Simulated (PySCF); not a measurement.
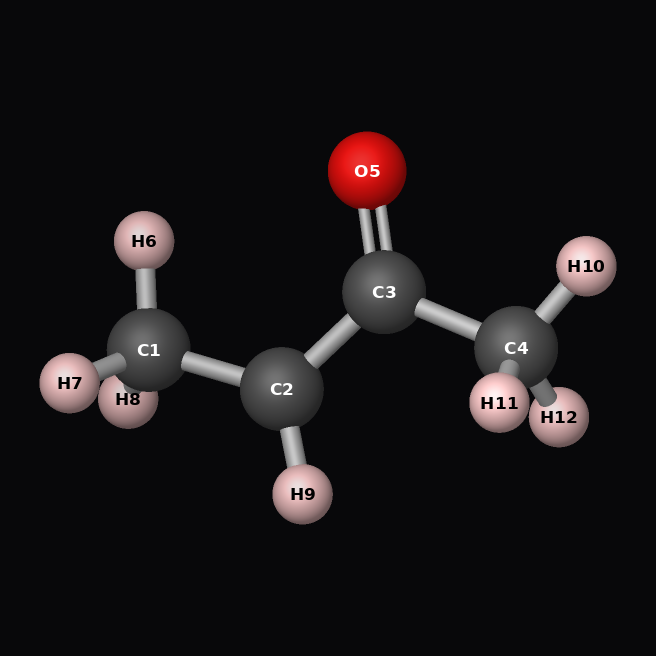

Charge 0, doublet. The geometry was computed by an optimisation with GFN2-xTB. No frequency run is at hand to confirm it as a minimum. Level of theory: UKS B3LYP, pcH-1 on C H O, non-relativistic (PySCF 2.14.0). Fermi-contact and spin-dipolar terms alone, no spin-orbit part.

Question: Which nucleus has the largest dipolar (anisotropic) hyperfine coupling?

Answer: 13C at C2: principal values −64.7, −63.8, 128.5 MHz.

List the isotropic and dipolar parts for the nuclei with the largest dipolar parts, one of each equivalent set.

| atom | isotope | a_iso (MHz) | dipolar part (MHz) |
| --- | --- | --- | --- |
| C2 | 13C | 65.6 | −64.7, −63.8, 128.5 |
| O5 | 17O | −19.3 | −89.5, 44.5, 44.9 |
| H9 | 1H | −50.7 | −30.7, −1.5, 32.3 |
| C3 | 13C | −37.8 | −10.8, 2.2, 8.5 |
| H7 | 1H | 101.2 | −4.8, −3.0, 7.8 |
| H6 | 1H | 1.9 | −4.2, −2.3, 6.5 |
| H11 | 1H | 2.6 | −3.1, −1.8, 4.9 |
| H10 | 1H | −1.7 | −2.0, −1.1, 3.1 |

The PySCF run behind this (12 atoms in its input) took 27 s of wall time on one thread of Arm Neoverse V1, with a peak memory of 0.67 GiB. The host was shared with other jobs, which can slow a run.
